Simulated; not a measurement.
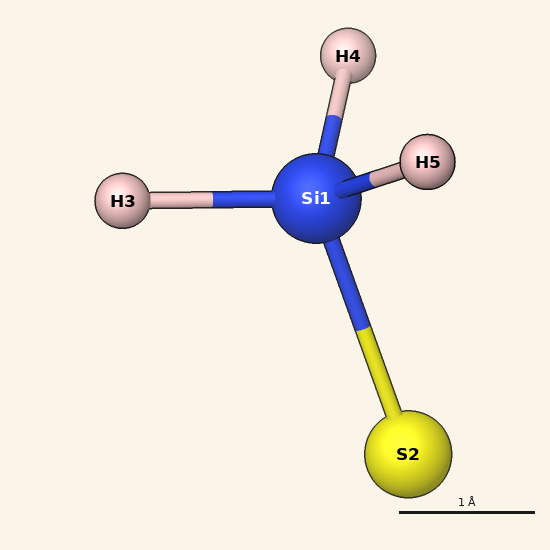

The atoms are numbered. State: neutral, doublet. The computed structure is the end point of a PBE0-D4/def2-TZVP optimisation. No frequency run is at hand to confirm it as a minimum.

What are the angles S2–Si1–H3, S2–Si1–H5, H3–Si1–H4, H3–Si1–H5?

```tsv
angle	degrees
S2–Si1–H3	112.2
S2–Si1–H5	103.6
H3–Si1–H4	109.4
H3–Si1–H5	109.7
```

The PBE0-D4/def2-TZVP relaxation behind this (5 atoms in its input) took 33 s of wall time on 2 threads (processor not recorded). The program was a development build.
